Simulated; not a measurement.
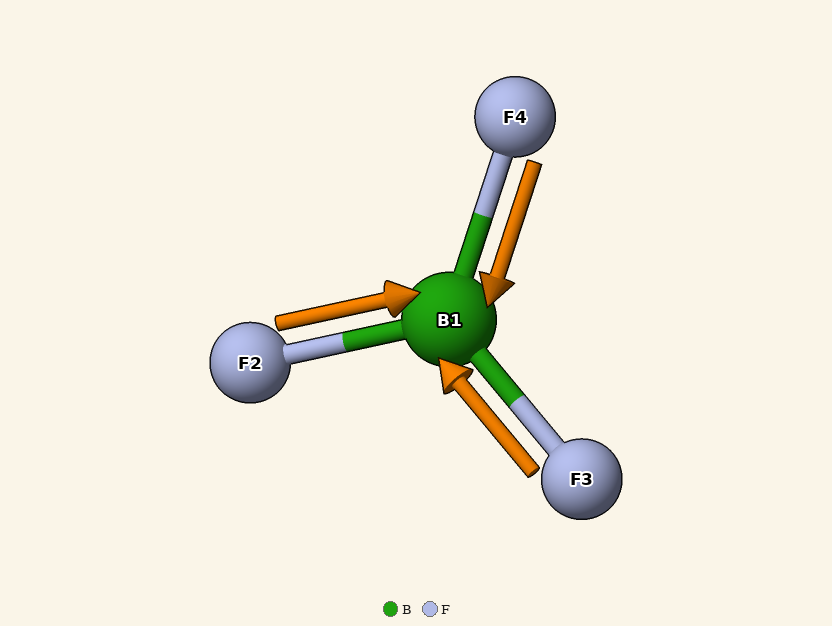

The arrows show one normal mode. Harmonic vibrations computed with RKS PBE0-D4/def2-TZVP at a stationary point of the same level.

Q: What kind of motion is it?

A: Mostly in-phase stretching of 3 B–F bonds.

Q: At what wavenumber does it lie?

A: 897 cm⁻¹; it is mode 4 of 6 counted from the lowest.

Run time: the PBE0-D4/def2-TZVP vibrational analysis behind this (4 atoms in its input) needed 6.5 s of wall time on 4 threads of Arm Neoverse V2. The host was shared, so the time is rough. The program was a development build.
